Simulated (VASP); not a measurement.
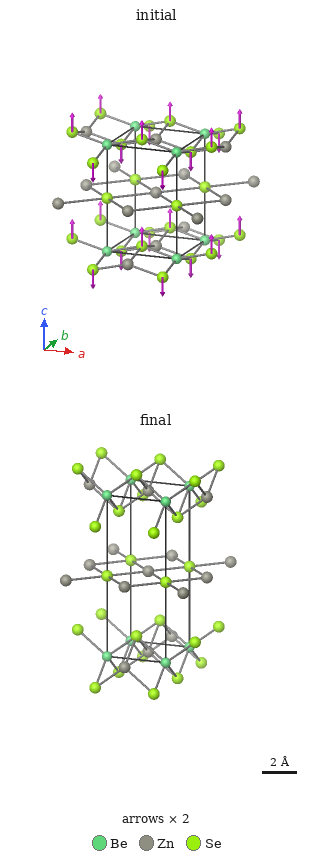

The structure of a crystal of BeZn2Se3 (a generated structure, set up in P-4m2) before (top) and after (bottom) a relaxation, at one scale. The purple arrows give the displacements (the part carried along by the change of the cell is left out), magnified 2 times.

Style: ball-and-stick. Shown: the cell of the calculation, slightly off an axis.

The run lets cell and atoms move.

Computed with Kohn-Sham DFT of a periodic cell, PBE, VASP PAW PBE potentials, recommended in VASP.

The input:
```
PREC = Normal
ENCUT = 520
EDIFF = 1E-4
ISMEAR = 0
SIGMA = 0.15
LREAL = False
LASPH = True
NELM = 60
ALGO = Fast
ISIF = 3
LWAVE = False
LCHARG = False
GGA = PE
IBRION = 2
NSW = 24
EDIFFG = -0.08
```

Launched with:
```bash
cat potpaw_PBE.64/Be/POTCAR potpaw_PBE.64/Zn/POTCAR potpaw_PBE.64/Se/POTCAR > POTCAR
mpirun -np 1 vasp_std > vasp.out
```

> Summarise the run.

The largest moves relative to the cell, 0.61 Å, are those of Se atoms. Zn and Be stay in place. Cell: a = b 4.512 → 3.799 Å (−15.8 %), c 6.639 → 10.031 Å (+51.1 %). Volume +7.1 %. Some distances before and after: Se–Zn 3.190 → 2.686 Å, Be–Se 2.325 → 2.398 Å, Se–Zn 2.325 → 2.398 Å. Bond angles that change, for instance: Se–Be–Se 151.9° → 104.8°, Se–Zn–Se 151.9° → 104.8°, Be–Se–Be 151.9° → 104.8°. The space group stays P-4m2 (No. 115). The energy falls by 457 meV per atom in 23 geometry steps. Largest force component: 1.2 eV/Å at the start, 0.045 eV/Å at the end. The pressure goes from 2.46 to 0.34 GPa. It ran on 1 thread of Intel(R) Xeon(R) Platinum 8488C (Sapphire Rapids), with other jobs on the host.

Limits of the set-up: without a dispersion correction the spacing of layers or molecules that only dispersion holds together is unreliable.

Timing: the PBE cell relaxation behind this (6 atoms in its input) needed 3.9 min of wall time on one MPI rank of Intel Xeon Platinum 8488C (Sapphire Rapids). The machine was shared with other jobs, which can slow a run.
